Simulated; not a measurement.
**What SrHfO3 (model cell, started as cubic perovskite with Hf in the octahedra) distorts into**

Wanted: the energy along a soft mode of SrHfO3 (model cell, started as cubic perovskite with Hf in the octahedra) and the structure at the end.

Main program and level: unnamed code; DFT PBEsol, scalar-relativistic, plane waves, PAW; PAW set soft_1.

The structure was built from a prototype and need not be the compound's stable phase.

## 1. The structure

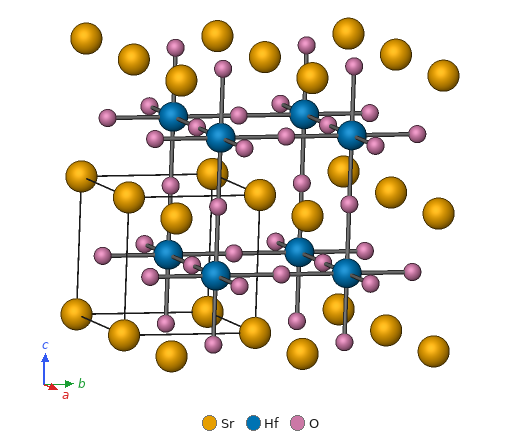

The cell as given, slightly off an axis (strontium orange, hafnium blue, oxygen pink). 2×2×2 cells are drawn. Some periodic images of atoms are drawn too.

Structure file:

```cif
data_structure
_symmetry_space_group_name_H-M 'Pm-3m'
_symmetry_Int_Tables_number 221
_cell_length_a 4.1063
_cell_length_b 4.1063
_cell_length_c 4.1063
_cell_angle_alpha 90.000
_cell_angle_beta 90.000
_cell_angle_gamma 90.000
_cell_volume 69.24
loop_
_atom_site_label
_atom_site_type_symbol
_atom_site_symmetry_multiplicity
_atom_site_Wyckoff_symbol
_atom_site_fract_x
_atom_site_fract_y
_atom_site_fract_z
_atom_site_occupancy
Sr1 Sr 1 a 0.00000 0.00000 0.00000 1
Hf1 Hf 1 b 0.50000 0.50000 0.50000 1
O1 O 3 c 0.50000 0.50000 0.00000 1
```

## 2. The dispersion

The cell comes from relaxations at this level that are not shown. Stability and thermal properties need the whole zone. Linear response on a 4×4×4 q mesh gives force constants as far as a supercell of that size would, and the tensors from the zone-centre run are typed in so that the long-range dipole term is interpolated apart.

input.yaml reads:

```yaml
crystal:
  lattice:
    - [4.1062890954, 0.0, 0.0]
    - [0.0, 4.1062890954, 0.0]
    - [0.0, 0.0, 4.1062890954]
  atoms:
    - { symbol: Sr, position: [0.0, 0.0, 0.0] }
    - { symbol: Hf, position: [0.5, 0.5, 0.5] }
    - { symbol: O, position: [0.5, 0.5, 0.0] }
    - { symbol: O, position: [0.5, 0.0, 0.5] }
    - { symbol: O, position: [0.0, 0.5, 0.5] }
kpoints:
  mp_grid: { grid: [8, 8, 8] }
hamiltonian:
  xc: pbesol
  pseudopotentials: { kind: paw, paw: { folder: soft_1 }, xc_functional: pbe }
scf:
  occupations: { method: fixed }
output:
  eigenvalues: true
phonons:
  method: dfpt
  qmesh: [4, 4, 4]
  temperatures: { t_max: 1000, t_step: 50 }
  qpath:
    path:
      - [[0.0, 0.0, 0.0], [0.0, 0.5, 0.0], [0.5, 0.5, 0.0], [0.0, 0.0, 0.0], [0.5, 0.5, 0.5], [0.0, 0.5, 0.0]]
      - [[0.5, 0.5, 0.5], [0.5, 0.5, 0.0]]
    npoints: 10
  non_analytic_term:
    high_frequency_dielectric_tensor: [[4.4716, 0.0, 0.0], [0.0, 4.4716, 0.0], [0.0, 0.0, 4.4716]]
    born_effective_charges:
      - { species: Sr, tensor: [[2.5895, 0.0, 0.0], [0.0, 2.5895, 0.0], [0.0, 0.0, 2.5895]] }
      - { species: Hf, tensor: [[5.7673, 0.0, 0.0], [0.0, 5.7673, 0.0], [0.0, 0.0, 5.7673]] }
      - { species: O, tensor: [[-1.8567, 0.0, 0.0], [0.0, -1.8567, 0.0], [0.0, 0.0, -4.6434]] }
      - { species: O, tensor: [[-1.8567, 0.0, 0.0], [0.0, -4.6434, 0.0], [0.0, 0.0, -1.8567]] }
      - { species: O, tensor: [[-4.6434, 0.0, 0.0], [0.0, -1.8567, 0.0], [0.0, 0.0, -1.8567]] }
    source: "zone-centre run at this cell"
```

The run is started by

```bash
dft run input.yaml --threads 4 --pin off --max-ram 16384MiB --backend cpu --events-out ev --progress --plain --runs-dir out
```

Numbers of over 12 decimals in the logs are rounded to 6 here.

What it wrote:

```text
Engine: dft, aarch64-unknown-linux-gnu
Pseudopotentials: kind: paw
Pseudopotential: Sr, paw, valence charge 10, recommended cutoff 420 eV (normal), soft_1/Sr.paw
Pseudopotential: Hf, paw, valence charge 26, recommended cutoff 420 eV (normal), soft_1/Hf.paw
Pseudopotential: O, paw, valence charge 6, recommended cutoff 420 eV (normal), soft_1/O.paw
Functional definition: PBEsol
  exchange = pbesol_x
  correlation = pbesol_c
Crystal: 5 atoms, lattice volume = 69.239 Å³
Basis set: ecut = 420 eV, 1357 PW (Γ), exchange–correlation on 60×60×60 points (8 copies of the dense FFT grid, shifted against one another)
Bands: 33, of which v1, the nominal top of the filled ones, is band 27 counted from 1 (26 counted from 0)
Symmetry: 48 space group operations
k-points: 35 of 512
Non-local potential: Sr, projectors of the file, l = 0: 3, l = 1: 2, l = 2: 2
Non-local potential: Hf, projectors of the file, l = 0: 3, l = 1: 2, l = 2: 2, l = 3: 3
Non-local potential: O, projectors of the file, l = 0: 2, l = 1: 2, l = 2: 1
PAW form: soft (Blöchl's): semilocal exchange-correlation on the pseudo side does not see the compensation charge
PAW frozen core: Sr, regenerated for the run's functional, and the local potential with it (the file was generated under x = pbe(κ = 0.804, μ = 0.219515), c = pbe(β = 0.066725))
PAW frozen core: Hf, regenerated for the run's functional, and the local potential with it (the file was generated under x = pbe(κ = 0.804, μ = 0.219515), c = pbe(β = 0.066725))
PAW frozen core: O, regenerated for the run's functional, and the local potential with it (the file was generated under x = pbe(κ = 0.804, μ = 0.219515), c = pbe(β = 0.066725))
PAW one-centre angular grid: Sr, 110 points (default); XC on 64 Gauss nodes
PAW one-centre angular grid: Hf, 590 points (default); XC on 64 Gauss nodes
PAW one-centre angular grid: O, 110 points (default); XC on 64 Gauss nodes
Initial density: superposition of atomic densities (chi_scale 0.1, normalization cell, long waves kept (reshape's long-wave potential 0.00 eV rms))
Initial wavefunctions: pseudopotential atomic-orbital guess
Functional: x = pbesol(κ = 0.804, μ = 0.123457), c = pbesol(β = 0.046)
SCF iter   1: F=—  HF=-20784.020240 eV  |F-HF|=—  |Δ(HF+E_count)|=         —  Δρ=9.19e-2  dr2=4.77e0  ethr=3.10e-3  ⟨swp⟩=5.1  Hψ=4333  notcnv=0  defer=110
preconditioner: auto → Resta (q_TF=auto, 2.618 Å⁻¹)  ε∞=4.7  [insulator: Δε(μ)=2.194 eV  Ē_g=15.450 eV  n_scr=18 (ndim 8)  ℏωp=29.6 eV  f_vac=0.000  ε∞_Penn≈4.7]
SCF iter   2: F=—  HF=-20782.961010 eV  |F-HF|=—  |Δ(HF+E_count)|=    1.06e0  Δρ=3.39e-2  dr2=6.99e-1  ethr=3.10e-3  ⟨swp⟩=2.8  Hψ=2571  notcnv=0  defer=108
SCF iter   3: F=—  HF=-20782.799189 eV  |F-HF|=—  |Δ(HF+E_count)|=   1.62e-1  Δρ=1.87e-2  dr2=2.09e-1  ethr=1.29e-3  ⟨swp⟩=2.0  Hψ=1750  notcnv=0  defer=119
SCF iter   4: F=—  HF=-20782.772925 eV  |F-HF|=—  |Δ(HF+E_count)|=   2.63e-2  Δρ=6.12e-3  dr2=1.36e-2  ethr=3.88e-4  ⟨swp⟩=3.0  Hψ=2195  notcnv=0  defer=127
SCF iter   5: F=—  HF=-20782.779735 eV  |F-HF|=—  |Δ(HF+E_count)|=   6.81e-3  Δρ=2.40e-3  dr2=3.41e-3  ethr=2.51e-5  ⟨swp⟩=2.0  Hψ=1945  notcnv=0  defer=134
SCF iter   6: F=—  HF=-20782.780300 eV  |F-HF|=—  |Δ(HF+E_count)|=   5.66e-4  Δρ=4.08e-4  dr2=1.17e-4  ethr=6.32e-6  ⟨swp⟩=2.2  Hψ=2124  notcnv=0  defer=134
SCF iter   7: F=—  HF=-20782.780460 eV  |F-HF|=—  |Δ(HF+E_count)|=   1.60e-4  Δρ=1.60e-4  dr2=1.91e-5  ethr=2.16e-7  ⟨swp⟩=2.0  Hψ=2049  notcnv=0  defer=118
SCF iter   8: F=—  HF=-20782.780493 eV  |F-HF|=—  |Δ(HF+E_count)|=   3.25e-5  Δρ=5.23e-5  dr2=2.21e-6  ethr=3.54e-8  ⟨swp⟩=2.0  Hψ=1972  notcnv=0  defer=87
SCF iter   9: F=—  HF=-20782.780490 eV  |F-HF|=—  |Δ(HF+E_count)|=   2.60e-6  Δρ=1.11e-5  dr2=1.12e-7  ethr=4.10e-9  ⟨swp⟩=2.3  Hψ=1942  notcnv=0  defer=73
SCF iter  10: F=—  HF=-20782.780490 eV  |F-HF|=—  |Δ(HF+E_count)|=   3.17e-9  Δρ=1.62e-6  dr2=1.33e-9  ethr=2.07e-10  ⟨swp⟩=2.2  Hψ=1883  notcnv=0  defer=73
SCF iter  11: F=—  HF=-20782.780490 eV  |F-HF|=—  |Δ(HF+E_count)|=  6.11e-10  Δρ=2.57e-7  dr2=3.31e-11  ethr=2.47e-12  ⟨swp⟩=2.2  Hψ=2020  notcnv=0  defer=73
SCF iter  12: F=-20782.780490 eV  HF=-20782.780490 eV  |F-HF|=3.64e-12  |Δ(HF+E_count)|=  1.46e-11  Δρ=1.06e-7  dr2=4.90e-12  ethr=1.00e-12  ⟨swp⟩=15.6  Hψ=8012  notcnv=0
SCF 1 converged in 12 iterations: F = -20782.780490 eV  dr2 = 4.90e-12
  greatest PAW one-centre occupation: 0.999 electrons in one spin orbital (limit 2), on the Hf atom at site 1 (counted from 0), in its partial waves of l = 0
NSCF: frozen V_eff on 35 k-points
NSCF: frozen V_eff on 125 k-points
DFPT response loops at q = (0, 0, 0) (fractional): preconditioner auto → none (the input reference at scf.mixing.eps_inf says where Resta's filter doesn't serve); β = 0.50; Broyden in place of MSR1
NSCF: frozen V_eff on 400 k-points
DFPT response loops at q = (0, 0, 0.25) (fractional): preconditioner auto → Resta (q_TF=auto, 2.618 Å⁻¹)  ε∞=4.0 (no band partly filled); β = 1.00, the filter's whole step (`scf.mixing.beta` (0.50) is not read by the response loops at its default; to damp them type it under 1.00, their step now; it binds the ground state too); Broyden in place of MSR1
NSCF: frozen V_eff on 250 k-points
DFPT response loops at q = (0, 0, -0.5) (fractional): mixed as the last ones told, above
NSCF: frozen V_eff on 640 k-points
DFPT response loops at q = (0, 0.25, 0.25) (fractional): mixed as the last ones told, above
NSCF: frozen V_eff on 400 k-points
DFPT response loops at q = (0, 0.25, -0.5) (fractional): mixed as the last ones told, above
NSCF: frozen V_eff on 250 k-points
DFPT response loops at q = (0, -0.5, -0.5) (fractional): mixed as the last ones told, above
NSCF: frozen V_eff on 1024 k-points
DFPT response loops at q = (0.25, 0.25, 0.25) (fractional): preconditioner auto → none (the input reference at scf.mixing.eps_inf says where Resta's filter doesn't serve); β = 0.50; Broyden in place of MSR1
NSCF: frozen V_eff on 640 k-points
DFPT response loops at q = (0.25, 0.25, -0.5) (fractional): preconditioner auto → Resta (q_TF=auto, 2.618 Å⁻¹)  ε∞=4.0 (no band partly filled); β = 1.00, the filter's whole step (`scf.mixing.beta` (0.50) is not read by the response loops at its default; to damp them type it under 1.00, their step now; it binds the ground state too); Broyden in place of MSR1
NSCF: frozen V_eff on 400 k-points
DFPT response loops at q = (0.25, -0.5, -0.5) (fractional): mixed as the last ones told, above
NSCF: frozen V_eff on 250 k-points
DFPT response loops at q = (-0.5, -0.5, -0.5) (fractional): preconditioner auto → none (the input reference at scf.mixing.eps_inf says where Resta's filter doesn't serve); β = 0.50; Broyden in place of MSR1
SCF converged after 12 iterations
Free energy (F): -20782.780490 eV
Harris-Foulkes:  -20782.780490 eV  (|F-HF|=3.64e-12)
Internal energy: -20782.780490 eV  (E = F + TS)
E sigma→0 (E₀):  -20782.780490 eV
Fermi energy:    10.344958 eV
--- Per-component energies (eV) ---
  E_band       = -152.109326
  E_kinetic    = 1145.111014
  E_local      = -9516.775180  (includes V_loc(G=0)·N_el)
  E_nonlocal   = 464.287065
  E_hartree    = 4341.771169
  E_xc         = -651.961512
  E_vxc        = -684.173250  (∫ρ·V_xc dr)
  E_paw        = -10692.053112  (= ΣΔE_a)
  E_vpaw       = -244.103679  (= ΣTr[D̂ρ^β])
  E_aug_tail   = 0.002306  (compensation charges beyond the density's cutoff)
  E_ewald      = -5874.653509
  E_core_change = 1.491268  (= ΣΔE_core)
  E_smearing   = -0.000000  (= −TS)
  E_closure    = -0.000000  (closes the sum)
  Σ components = -20782.780490   (vs F -20782.780490, Δ=0.00e0)
--- Band table (eV; the first three rows and the last of 35) ---
  k-point 0: bands = [... 23 lower, 9.3641, 10.1688, 10.1688, 10.1688, 14.0688, 14.0688, 14.0688, 14.9097, ... 2 higher]
  k-point 1: bands = [... 23 lower, 9.2506, 9.6536, 10.1139, 10.1139, 14.1370, 14.4582, 14.4582, 15.2568, ... 2 higher]
  k-point 2: bands = [... 23 lower, 8.8338, 9.0007, 10.0325, 10.0325, 14.3197, 15.3857, 15.3857, 15.9444, ... 2 higher]
  k-point 34: bands = [... 23 lower, 6.8127, 10.3450, 10.3450, 10.3450, 16.5495, 16.5495, 16.5495, 18.6045, ... 2 higher]
--- Phonons (Γ-DFPT): 4 representative perturbations + reference (Σ response iterations 12) ---
  ASR residual: 8.733e-5 → 0.000e0 eV/Å²; symmetrization residual: 2.212e-6 eV/Å²
  ASR residual per site (eV/Å²): 4.91e-5 2.75e-5 8.73e-5 8.73e-5 8.73e-5
  Γ frequencies (cm⁻¹): -58.75 -58.75 -58.75 0.00 0.00 0.00 120.16 120.16 120.16 179.47 179.47 179.47 587.67 587.67 587.67
--- Phonons (arbitrary-q DFPT): 10 irreducible q on the 4×4×4 mesh ---
  q = [0.0000, 0.0000, 0.0000] (star 1, of the zone-centre solve; hermiticity 2.43e-7, symmetrization 4.92e-12): -58.75 -58.75 -58.75 -0.00 -0.00 0.00 120.16 120.16 120.16 179.47 179.47 179.47 587.67 587.67 587.67
  q = [0.0000, 0.0000, 0.2500] (star 6, 9 solved perturbations in 1560 linear systems a pass and spin channel, the states on 200 of 512 k-point pairs; hermiticity 2.02e-7, symmetrization 2.00e-12): -14.23 -14.23 51.58 51.58 114.11 144.63 149.16 153.07 153.07 201.88 201.88 360.90 583.82 583.82 777.64
  q = [0.0000, 0.0000, -0.5000] (star 3, 9 solved perturbations in 975 linear systems a pass and spin channel, the states on 125 of 512 k-point pairs; hermiticity 1.79e-7, symmetrization 1.46e-13): 46.17 46.17 64.77 64.77 144.49 156.89 156.89 170.93 176.88 240.47 240.47 372.11 579.61 579.61 798.22
  q = [0.0000, 0.2500, 0.2500] (star 12, 9 solved perturbations in 2460 linear systems a pass and spin channel, the states on 320 of 512 k-point pairs; hermiticity 1.12e-7, symmetrization 6.67e-14): -60.95 38.94 39.06 84.85 88.75 130.30 140.60 194.48 205.50 239.98 250.84 370.40 580.01 624.30 798.74
  q = [0.0000, 0.2500, -0.5000] (star 12, 15 solved perturbations on 200 of 512 k-point pairs; hermiticity 9.44e-8, symmetrization 6.16e-14): -85.77 43.05 55.92 61.66 96.89 134.41 171.40 200.84 241.11 259.02 286.45 379.30 575.86 631.05 818.36
  q = [0.0000, -0.5000, -0.5000] (star 3, 9 solved perturbations in 975 linear systems a pass and spin channel, the states on 125 of 512 k-point pairs; hermiticity 1.50e-7, symmetrization 4.68e-13): -163.56 -19.41 -19.41 63.97 104.61 166.96 166.96 241.82 241.82 301.89 301.89 386.78 571.77 649.77 838.41
  q = [0.2500, 0.2500, 0.2500] (star 8, 4 solved perturbations in 1376 linear systems a pass and spin channel, the states on 512 of 512 k-point pairs; hermiticity 4.24e-8, symmetrization 7.64e-13): -70.50 -39.10 -39.10 66.38 66.38 76.74 178.97 192.05 192.05 299.07 299.07 370.84 620.19 620.19 817.39
  q = [0.2500, 0.2500, -0.5000] (star 12, 9 solved perturbations in 2460 linear systems a pass and spin channel, the states on 320 of 512 k-point pairs; hermiticity 1.28e-7, symmetrization 1.75e-13): -108.26 -67.71 -17.47 57.97 59.78 80.58 182.17 186.06 238.74 314.86 327.49 375.25 616.02 632.64 835.18
  q = [0.2500, -0.5000, -0.5000] (star 6, 9 solved perturbations in 1560 linear systems a pass and spin channel, the states on 200 of 512 k-point pairs; hermiticity 1.22e-7, symmetrization 6.80e-14): -169.74 -93.22 -93.22 67.43 67.80 67.80 177.61 236.12 236.12 342.54 342.54 376.40 618.52 645.13 852.00
  q = [-0.5000, -0.5000, -0.5000] (star 1, 4 solved perturbations in 350 linear systems a pass and spin channel, the states on 125 of 512 k-point pairs; hermiticity 1.76e-7, symmetrization 3.33e-12): -175.82 -175.82 -175.82 68.27 68.27 68.27 230.32 230.32 230.32 365.51 365.51 365.51 640.43 640.43 866.04
  sum rule: each row above includes the acoustic sum rule's correction from the zone centre's row sums; it moved no ω² by more than (1.22 cm⁻¹)²
  mesh force constants: q→R imaginary residual 1.28e-18; ASR residual 8.733e-5 → 0.000e0 eV/Å²; symmetrization residual 1.776e-14 eV/Å²
  interpolated dispersion: 63 rows × 15 modes
  density of states and harmonic sums: on the 16×16×16 q-mesh, interpolated from the force constants of a 4×4×4 supercell (with the dipole–dipole term of supplied tensors)
  largest difference from the sums on the solved wave vectors: F 1.00e-1 eV, S 1.35e-4 and C_V 3.45e-5 eV/K
  zero-point energy: 0.239802 eV/cell   skipped modes (ω ≤ 0): 292, of them read as no rigid motion or as one in doubt: 289 (1.660e0 modes/cell left out, lowest -175.82 cm⁻¹)   left out of the sums: 1.11e-1 of the cell's modes: C_V's classical limit lies that fraction below 3 k_B per atom; for a crystal, a wire or a layer, F and S can be off by more, and a phonons.interpolated_qmesh denser along its periods is the remedy for the sampling
```

Elapsed: 18 min, on 4 threads of Arm Neoverse V1, shared host; peak memory 2.9 GiB.

Numbers from this step:

- gap on the k-mesh: 3.724 eV
- volume per atom: 13.85 Å³
- sum-rule residual before enforcement: 8.73e-5 eV/Å²
- lowest frequency on the path: -175.8 cm⁻¹
- point group: m-3m
- highest frequency on the path or at a solved wavevector: 866.0 cm⁻¹
- highest optical mode at the zone centre (no LO-TO term): 587.7 cm⁻¹
- lowest optical zone-centre mode: -58.75 cm⁻¹
- lowest mode on the q mesh (acoustic modes at Γ apart): -175.8 cm⁻¹

Frequencies (cm⁻¹) solved at each irreducible wavevector; negative means imaginary. Frequencies by wavevector, by row:

```tsv
q in reciprocal lattice units	star	mode 1	mode 2	mode 3	mode 4	mode 13	mode 14	mode 15
0 0 0	1	-58.8	-58.8	-58.8	0	587.7	587.7	587.7
0 0 0.25	6	-14.2	-14.2	51.6	51.6	583.8	583.8	777.6
0 0 -0.5	3	46.2	46.2	64.8	64.8	579.6	579.6	798.2
0 0.25 0.25	12	-61	38.9	39.1	84.8	580	624.3	798.7
0 0.25 -0.5	12	-85.8	43	55.9	61.7	575.9	631	818.4
0 -0.5 -0.5	3	-163.6	-19.4	-19.4	64	571.8	649.8	838.4
0.25 0.25 0.25	8	-70.5	-39.1	-39.1	66.4	620.2	620.2	817.4
0.25 0.25 -0.5	12	-108.3	-67.7	-17.5	58	616	632.6	835.2
0.25 -0.5 -0.5	6	-169.7	-93.2	-93.2	67.4	618.5	645.1	852
-0.5 -0.5 -0.5	1	-175.8	-175.8	-175.8	68.3	640.4	640.4	866
```

Interpolated from a 4×4×4 q mesh, with the LO-TO term (at Γ the limit along the path; where Γ stands inside the path, tables give the limit on arrival). Phonon branches along the path, in cm⁻¹:

```tsv
point	branch 1	branch 2	branch 3	branch 4	branch 12	branch 13	branch 14	branch 15
Γ	-59	-59	0	0	348	588	588	752
X	46	46	65	65	372	580	580	798
M	-164	-19	-19	64	387	572	650	838
Γ	-59	-59	0	0	348	588	588	752
R	-176	-176	-176	68	366	640	640	866
X	46	46	65	65	372	580	580	798
jump to R	-176	-176	-176	68	366	640	640	866
M	-164	-19	-19	64	387	572	650	838
```

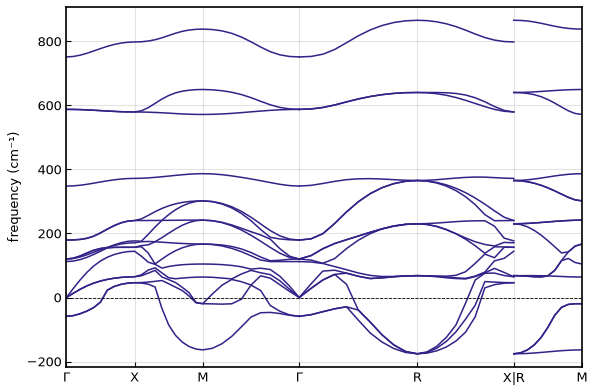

Phonon branches along the path.

Symmetry leaves 10 wavevectors to solve. The lowest mode among them, the acoustic zeros apart, lies at q = (-0.5, -0.5, -0.5) and is imaginary, 175.8i cm⁻¹, so the energy falls along it.

## 3. The mode frozen in, largest atomic shift 0 Å

The mode followed lies at q = (-0.5, -0.5, -0.5) with frequency 175.8i cm⁻¹ and is 3-fold degenerate, the softest among the wavevectors solved. At small amplitude the distorted cell has space group no. 74 by a symmetry search on the positions. The undistorted cell that holds it gives the zero of energy on the same k mesh.

System of this step: SrHfO3 (model cell, started as cubic perovskite with Hf in the octahedra). Symmetry: Pm-3m, No. 221, cubic system. The conventional cell has a = 4.106 Å, b = 4.106 Å, c = 4.106 Å, α = 90.00°, β = 90.00°, γ = 90.00°. Sr has 12 O at 2.90 Å nearest. Nearest to Hf lie 6 O at 2.05 Å. O has 2 Hf at 2.05 Å and 4 Sr at 2.90 Å nearest. Farther neighbours and most contacts between anions are not listed.

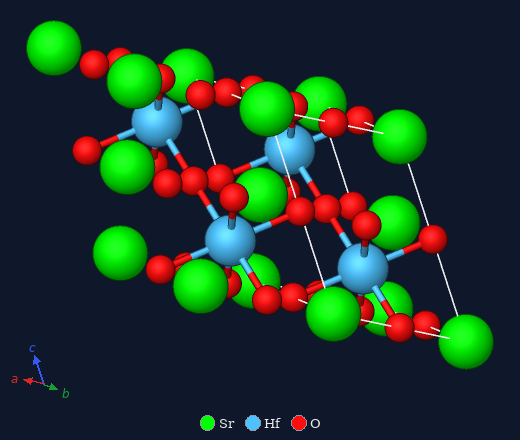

The cell of this step (strontium green, hafnium blue, oxygen red). 2×1×1 cells are drawn. Some periodic images of atoms are drawn too.

input.yaml reads:

```yaml
crystal:
  lattice:
    - [4.1062890954, 4.1062890954, 0.0]
    - [4.1062890954, 0.0, 4.1062890954]
    - [4.1062890954, 0.0, -4.1062890954]
  atoms:
    - { symbol: Sr, position: [0.0, 0.0, 0.0] }
    - { symbol: Sr, position: [0.0, 0.5, 0.5] }
    - { symbol: Hf, position: [0.5, 0.25, 0.75] }
    - { symbol: Hf, position: [0.5, 0.75, 0.25] }
    - { symbol: O, position: [0.5, 0.0, 0.0] }
    - { symbol: O, position: [0.5, 0.5, 0.5] }
    - { symbol: O, position: [0.0, 0.5, 0.0] }
    - { symbol: O, position: [0.0, 0.0, 0.5] }
    - { symbol: O, position: [0.5, 0.0, 0.5] }
    - { symbol: O, position: [0.5, 0.5, 0.0] }
kpoints:
  mp_grid: { grid: [6, 6, 6] }
hamiltonian:
  xc: pbesol
  pseudopotentials: { kind: paw, paw: { folder: soft_1 }, xc_functional: pbe }
scf:
  occupations: { method: gaussian, width: 0.02 }
output:
  forces: true
  stress: true
  eigenvalues: true
```

What it wrote:

```text
[...]
Crystal: 10 atoms, lattice volume = 138.477 Å³
Basis set: ecut = 420 eV, 2733 PW (Γ), exchange–correlation on 80×80×80 points (8 copies of the dense FFT grid, shifted against one another)
Bands: 65, of which v1, the nominal top of the filled ones, is band 54 counted from 1 (53 counted from 0)
Symmetry: 96 space group operations
[...]
k-points: 16 of 216
[...]
k-point 0: bands = [... 50 lower, 10.1688, 10.3450, 10.3450, 10.3450, 14.0688, 14.0688, 14.0688, 14.9097, ... 5 higher]
  k-point 1: bands = [... 50 lower, 9.9441, 10.1775, 10.1775, 10.2718, 14.4147, 14.4306, 14.4306, 15.3645, ... 5 higher]
  k-point 2: bands = [... 50 lower, 9.5895, 9.8224, 9.8224, 10.0781, 15.1457, 15.1457, 15.3156, 16.2644, ... 5 higher]
  k-point 15: bands = [... 50 lower, 9.4232, 9.5665, 9.7880, 10.0773, 15.2339, 16.3554, 16.7054, 16.8807, ... 5 higher]
[key lines of the parts left out:]
SCF converged after 10 iterations
Free energy (F): -41565.561175 eV
Fermi energy:    12.206872 eV
P = ⅓ Tr σ = -0.0062 GPa (-0.062 kbar)
```

Wall time 3.6 s (4 threads); peak memory 0.56 GiB.

This step gave:

* pressure: -0.006168 GPa
* energy from the undistorted cell: 0 meV/atom

At this level the gap is 3.72 eV on the k-mesh of the self-consistent run, which can miss the band edges.

(Part 1 of 3 ends here.)

[Logs are printed without paths, hosts, clocks, repeated set-up lines and the standing remarks that a program may print on its own settings, such as how far it seeks lower states.]

[Hosts, paths, dates, database ids (printed as entryN), source tags and the programs' standing remarks are cut or masked in the printed files.]
